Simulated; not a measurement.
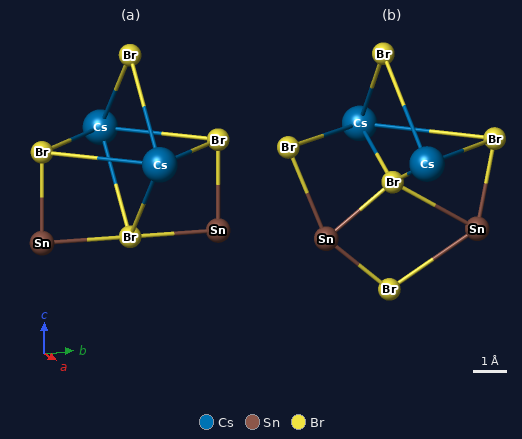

Left: perfect CsSnBr$_{3}$. Right: the same region with one point defect, after relaxing the atoms in a supercell of 40 sites. The picture is a ball-and-stick view of the atoms within 3.8 Å of one point, seen slightly off an axis.

Computed with DFT, PBEsol, PAW, plane waves. Set-up: plane-wave cutoff 420 eV; k-point mesh 1 × 1 × 1; mesh shifted by (0.25, 0.25, 0.25); no spin polarisation. Fermi-Dirac smearing of 0.01 eV. A uniform background neutralises the charged cell. The axes drawn are those of the host's conventional cell.

> What kind of defect was made?

An extra bromine atom is put between the host's atoms (an interstitial).

The charge state of the cell is +1.

> How does the lattice respond?

The Br atom starts at a place that has, in the undisturbed host, about 4 Br at 2.87 to 2.88 Å, 2 Cs at 2.87 to 2.88 Å around it and ends with 1 Sn at 2.70 Å. Of the host's atoms, a bromine atom moves furthest from its site, by 1.67 Å. The Br atom itself moves about 1.13 Å from where it was put, the exact value depending on how a shift of the host is counted.

Limits of the set-up: the cell is charged, on a uniform background, and energies carry no finite-size correction.

Time and hardware: the PBEsol relaxation behind this (41 atoms in its input) took 3.6 min of wall time on 7 threads of Arm Neoverse V2. Launch command: `dft run in.yaml --threads 7 --pin off --max-ram 13300MiB --runs-dir r --events-out ev --progress --plain`. The machine was shared, so the time is rough. The program was a development build.
